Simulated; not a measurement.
Consider CmP (slab).

The calculation's input:

```
crystal:
  lattice:
    - [4.1021627986, 0.0, 0.0]
    - [0.0, 4.1021627986, 0.0]
    - [0.0, 0.0, 23.7020013972]
  atoms:
    - { symbol: Cm, position: [0.0, 0.0, 0.3202672392], spin: 7.45, spin_axis: [0.0, 0.0, 1.0] }
    - { symbol: P, position: [0.5, 0.5, 0.3155231642], spin: 0.17, spin_axis: [0.0, 0.0, -1.0] }
    - { symbol: Cm, position: [0.5, 0.5, 0.4384744293], spin: 7.48, spin_axis: [0.0, 0.0, 1.0] }
    - { symbol: P, position: [0.0, 0.0, 0.4390810544], spin: 0.14, spin_axis: [0.0, 0.0, -1.0] }
    - { symbol: Cm, position: [0.0, 0.0, 0.5615258198], spin: 7.48, spin_axis: [0.0, 0.0, 1.0] }
    - { symbol: P, position: [0.5, 0.5, 0.5609193021], spin: 0.14, spin_axis: [0.0, 0.0, -1.0] }
    - { symbol: Cm, position: [0.5, 0.5, 0.6797327522], spin: 7.45, spin_axis: [0.0, 0.0, 1.0] }
    - { symbol: P, position: [0.0, 0.0, 0.6844762389], spin: 0.17, spin_axis: [0.0, 0.0, -1.0] }
basis:
  ecutwfc: 420
kpoints:
  mp_grid: { grid: [7, 7, 1] }
  band_path:
    path: [[0.5, 0, 0], [0, 0, 0], [0.5, 0.5, 0], [0.5, 0, 0]]
    npoints: 12
hamiltonian:
  xc: pbe
  hubbard: { sites: [{ species: Cm, l: f, u_eff: 4.0 }] }
scf:
  occupations: { method: gaussian, width: 0.1 }
  lower_state_search: "off"
  n_extra_bands: 84
output:
  forces: true
  eigenvalues: true
  hubbard: { sites: [{ species: Cm, l: f }] }
  populations: true
  fatbands: true
  write_density: true
  write_potential: true
  elf: true
  volumetric_format: npy
magnetization:
  noncollinear: true
  spin_orbit: true
efield:
  axis: 3
  dipole_correction: true
  ramp_width: 0.04
checkpoint:
  read: start.run
  write: ck
  compress: false
  write_wavefunctions: false
  write_every: 100000
```

Launched as:

```sh
dft run input.yaml --threads 4 --pin off --max-ram 10240MiB --backend cpu --events-out ev --progress --plain --runs-dir out
```

Built by placing these elements on a known structure type; the SCF solution may not be the lowest one; Hubbard U of 4 eV on Cm f only.

These are results of DFT PBE+U, spin-orbit coupling, plane waves, PAW, not measurements.

> Predict the valence pseudo-density and electron localisation function between the atoms.

Cm–P (2.82 Å): ρ at the midpoint is about 0.33 e/Å³; the ELF peaks at about 0.85 in the valence shell of P, 0.8 Å from its nucleus, and drops to about 0.20 between the two atoms.
Cm–P (2.90 Å): the density is about 0.28 e/Å³ at the midpoint; the ELF peaks at about 0.85 in the valence shell of P, 0.8 Å from its nucleus, and drops to about 0.20 between the two atoms.

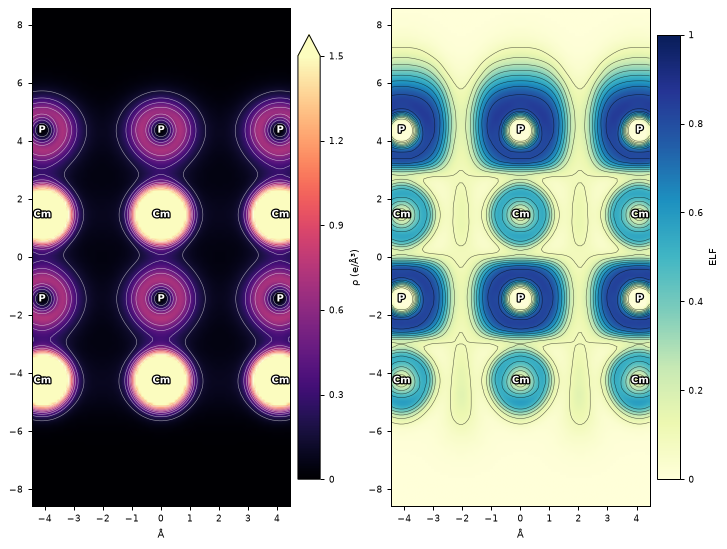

Computed valence pseudo-density and electron localisation function on the (100) plane of the calculation cell, a cut from vacuum to vacuum, in this order. 

In a PAW calculation such maps are meaningful between the atoms, not at the nuclei.

Timing: the PBE+U single point with spin-orbit coupling behind this (8 atoms in its input) took 9 min (wall time) on 4 threads of Intel Xeon 6975P-C (Granite Rapids), with a peak memory of 9.3 GiB. The host was shared with other jobs. The program was a development build.
